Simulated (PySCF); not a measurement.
**Run report: FeH₄S₄ (charge −1), EPR calculation**

- system: FeH₄S₄, charge −1, multiplicity 6
- method: UKS PBE, IGLO-III on S, def2-TZVP-core on Fe, pcH-1 on H, non-relativistic, mean-field spin-orbit, GIAO (PySCF 2.14.0)

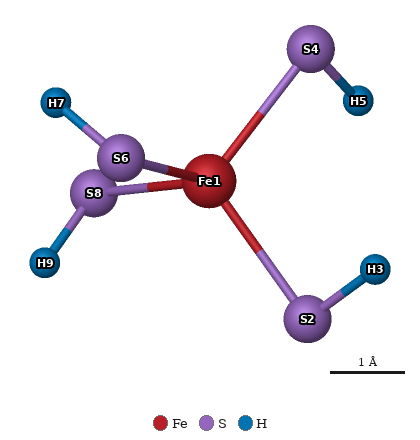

Fig. 1: The structure as given in the input (ball-and-stick view, seen at a tilt; atoms are numbered from 1 in the order of the input). Sticks mark near contacts.

Input
```
{"job": {"kind": "epr", "xc": "PBE"}, "charge": -1, "multiplicity": 6}
Fe     0.022705     0.029732    -0.003484
S     -0.084391    -0.044224     2.305425
H      0.944063     0.829606     2.393828
S      2.255023    -0.011966    -0.578216
H      2.469168    -1.006661     0.313884
S     -1.005295     1.906369    -0.868325
H     -1.141987     1.270168    -2.053471
S     -1.063350    -1.773467    -0.952771
H     -2.263197    -1.269007    -0.582531
```

The first line tells a small driver script what to run in PySCF; the rest is the geometry in Å.

Machine: 1 CPU thread, shared host.

Launch command:
```bash
OMP_NUM_THREADS=1 python <driver script> task.json out
```

Log
```
starts in def2-SVP, energy above the lowest (Eh): 0.00000 0.00000
UKS, coarse grid
  cycle   1  E = -2851.26758505  |g| = 7.09e+00
  cycle   2  E = -2773.37012286  |g| = 8.27e+00
  cycle   3  E = -2799.66580667  |g| = 1.40e+01
  cycle   4  E = -2808.19959312  |g| = 1.29e+01
  cycle   5  E = -2808.20083246  |g| = 1.29e+01
  cycle   6  E = -2808.22516152  |g| = 1.29e+01
  cycle   7  E = -2808.19798595  |g| = 1.29e+01
  cycle   8  E = -2808.31494764  |g| = 1.29e+01
  cycle   9  E = -2808.30897166  |g| = 1.29e+01
  cycle  10  E = -2741.38430600  |g| = 2.01e+01
  cycle  11  E = -2663.98575513  |g| = 1.18e+01
  cycle  12  E = -2801.11028007  |g| = 1.18e+01
  cycle  13  E = -2821.09373966  |g| = 1.01e+01
  cycle  14  E = -2802.90250026  |g| = 9.88e+00
  cycle  15  E = -2838.02887674  |g| = 6.11e+00
  cycle  16  E = -2806.89521172  |g| = 7.87e+00
  cycle  17  E = -2845.62819713  |g| = 5.80e+00
  cycle  18  E = -2844.18436109  |g| = 4.68e+00
  cycle  19  E = -2849.30643092  |g| = 5.17e+00
  cycle  20  E = -2844.31296308  |g| = 4.98e+00
  cycle  21  E = -2847.88331001  |g| = 4.93e+00
  cycle  22  E = -2851.28361163  |g| = 4.10e+00
  cycle  23  E = -2853.75143568  |g| = 3.49e+00
  cycle  24  E = -2857.78678038  |g| = 9.22e-01
  cycle  25  E = -2856.39176946  |g| = 1.56e+00
  cycle  26  E = -2858.11800715  |g| = 5.67e-01
  cycle  27  E = -2858.21745887  |g| = 1.80e-01
  cycle  28  E = -2858.23241636  |g| = 9.28e-02
  cycle  29  E = -2858.23590062  |g| = 2.16e-02
  cycle  30  E = -2858.23604139  |g| = 1.19e-02
  cycle  31  E = -2858.23608215  |g| = 1.11e-02
  cycle  32  E = -2858.23612824  |g| = 3.47e-03
  cycle  33  E = -2858.23613410  |g| = 6.34e-04
UKS, final grid
  cycle   1  E = -2858.23609996  |g| = 2.21e-03
  cycle   2  E = -2858.23599818  |g| = 1.85e-02
  cycle   3  E = -2858.23609893  |g| = 2.40e-03
  cycle   4  E = -2858.23610200  |g| = 1.73e-04
  cycle   5  E = -2858.23610201  |g| = 7.29e-05
  cycle   6  E = -2858.23610201  |g| = 2.45e-05
E = -2858.23610201 Eh   <S^2> = 8.7617 (exact 8.7500)
g shifts (ppm)      1          2          3
  rmc          -670       -670       -670
  gc             77         75         75
  oz_so       18052      19583      19646
  total       17459      18988      19052
hyperfine (MHz)  atom isotope    a_iso     a_fc   dipolar eigenvalues
    0  57Fe     -10.79     -11.45     -0.69      0.31      0.37
    1   33S       4.36       4.24     -5.43      2.08      3.34
    2    1H       2.68       2.64     -3.68     -2.04      5.73
    3   33S       4.46       4.34     -5.62      2.12      3.51
    4    1H       2.27       2.22     -3.73     -2.05      5.78
    5   33S       4.40       4.28     -5.65      2.03      3.62
    6    1H       2.46       2.41     -3.77     -2.07      5.85
    7   33S       4.54       4.42     -5.51      2.21      3.30
    8    1H       2.39       2.34     -3.68     -2.03      5.71
zero-field splitting (cm-1)  D = 0.2694  E = 0.0070  (spin-spin 0.0257, spin-orbit 0.2438)
```

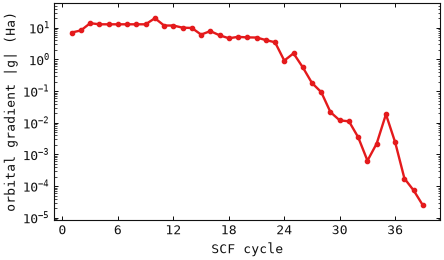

Fig. 2: Convergence of the self-consistent field: orbital gradient |g| against the SCF cycle. All cycles printed in the log are drawn one after another.

Results in brief

```tsv
quantity	value
outcome	converged
total energy	−2858.236102 hartree
⟨S²⟩	8.762
isotropic g	2.0208
wall time	6.2 min
peak memory	1.1 GiB
```

DFT tends to underestimate g shifts of metal centres.

Hardware used: one thread of Intel Xeon Platinum 8259CL. The machine was shared with other jobs.
